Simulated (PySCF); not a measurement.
## Electronic structure of CH₁₁GeNSi₂ in real space

Input file:

```
{"job": {"kind": "uv", "xc": "CAM-B3LYP", "basis": "def2-SVPD", "nstates": 8, "ntriplets": 3}, "charge": 0, "multiplicity": 1}
C     -2.326631    -0.765458     0.365781
Ge    -1.072839     0.600067    -0.286394
N      0.650499     0.251440     0.274329
Si     1.160126    -1.408174     0.215177
Si     1.758257     1.573384     0.490484
H     -3.347959    -0.494955     0.108985
H     -2.108125    -1.734827    -0.075145
H     -2.260475    -0.859631     1.447069
H     -1.412278     1.981552     0.217314
H     -1.075360     0.661189    -1.801123
H      0.873684    -1.979782    -1.108270
H      0.418649    -2.156295     1.238723
H      2.593674    -1.444902     0.486082
H      2.737751     1.147336     1.488412
H      2.419122     1.917297    -0.776037
H      0.984306     2.720702     0.970685
```

Run with:

```sh
OMP_NUM_THREADS=1 python probes_run.py task.json out
```

Geometry: GFN2-xTB.

Computed with CAM-B3LYP/def2-SVPD, SCF density, gas phase (PySCF 2.14.0).

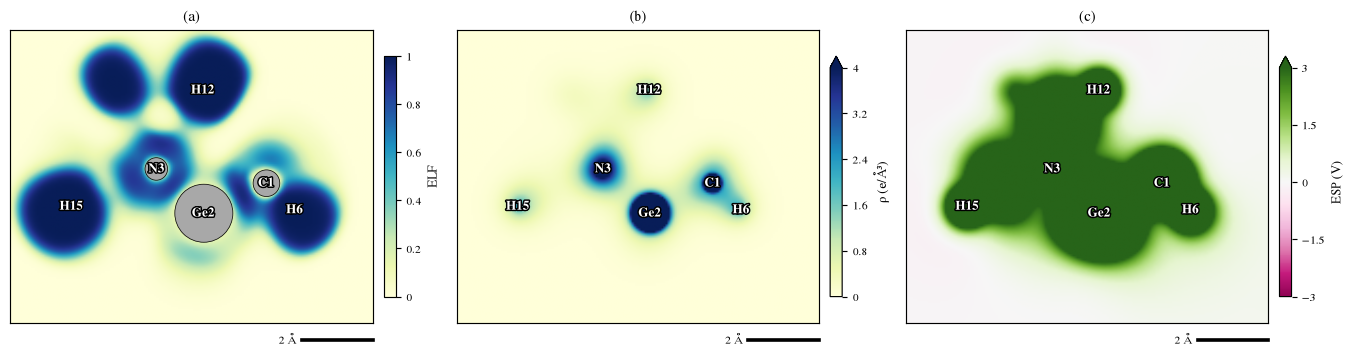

Figure 1. (a) electron localisation function; (b) electron density; (c) molecular electrostatic potential on the plane of atoms Ge2, C1 and H6. Grey discs cover the atomic cores in the ELF map.

What do the fields say about this system?

Answer. The section cuts through C, Ge, N and H sites. Ge–N (1.85 Å): ρ is about 0.93 e/Å³ halfway; the ELF peaks at about 0.85 in the valence shell of N, 0.6 Å from its nucleus, and is about 0.45 at the midpoint. C–Ge (1.97 Å): ρ at the midpoint is about 0.88 e/Å³; the ELF peaks at about 0.95 in the valence shell of C, 0.7 Å from its nucleus, and is about 0.75 at the midpoint. C–H (1.09 Å): ρ at the midpoint is about 1.9 e/Å³; the ELF climbs to about 1 towards the hydrogen, as it does in any bond to H: an ordinary covalent bond to hydrogen. The potential has no marked negative region in this plane.

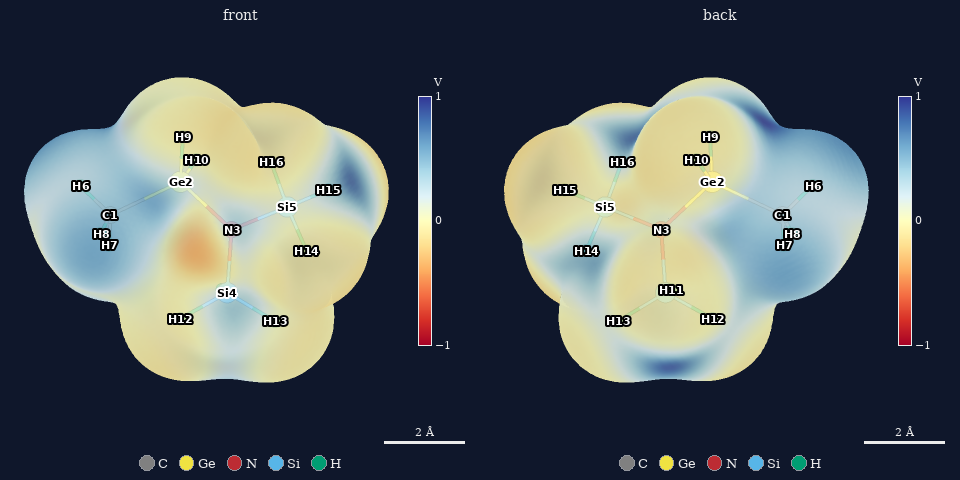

Figure 2. The electrostatic potential painted on the density surface at 0.001 e/bohr³, seen from the front and from behind; the colour scale runs from red (negative) to blue (positive).

Describe the electrostatic potential map.

Answer. The most negative region (about −0.3 V) lies over N3, the most positive (about +0.9 V) over Ge2, Si4 and Si5.

What dipole moment does the calculation give?

Answer. Its dipole moment is 0.99 D.

The TDDFT CAM-B3LYP/def2-SVPD run behind this (16 atoms in its input) took 97 s (wall time) on one thread of Arm Neoverse N1, with a peak memory of 0.98 GiB. The host was shared with other jobs, which can slow a run.
